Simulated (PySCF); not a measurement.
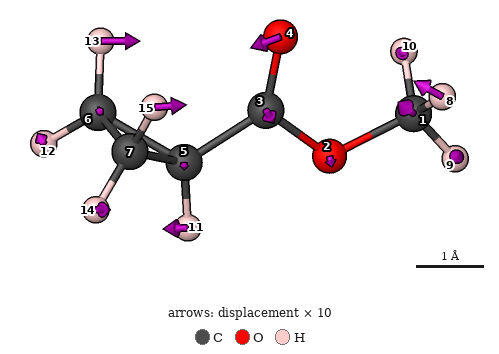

This is a relaxation of C$_{5}$H$_{8}$O$_{2}$. The starting structure is drawn; purple arrows show the displacements, magnified 10 times. The two geometries are superimposed by the best rigid fit.

The picture is a ball-and-stick view, seen at a tilt.

The start comes from GFN2-xTB. Its atoms were then displaced at random by about 0.01 Å.

All numbers below come from PBE0-D3(BJ)/def2-TZVP geometry optimisation, gas phase (PySCF 2.14.0, density-fitted response routines). 

**Describe the change and its energy.**

The atom that moves furthest after the best rigid fit is H13 (0.061 Å). Largest moves by element: H 0.061 Å, O 0.053 Å, C 0.047 Å. Near-neighbour distances that change, for instance: C1–H9 1.058 → 1.088 Å, C1–H8 1.116 → 1.091 Å, O2–C3 1.359 → 1.341 Å, C7–H14 1.099 → 1.082 Å. Among the angles between lasting bonds that change: O4–C3–C5 128.6° → 125.2°, H9–C1–H10 113.8° → 110.4°, O2–C3–O4 120.7° → 123.4°. Over 7 geometry steps the energy falls by 2.13 kcal/mol. Cost: 3.9 min on 1 thread of Arm Neoverse V2, with other jobs on the host.
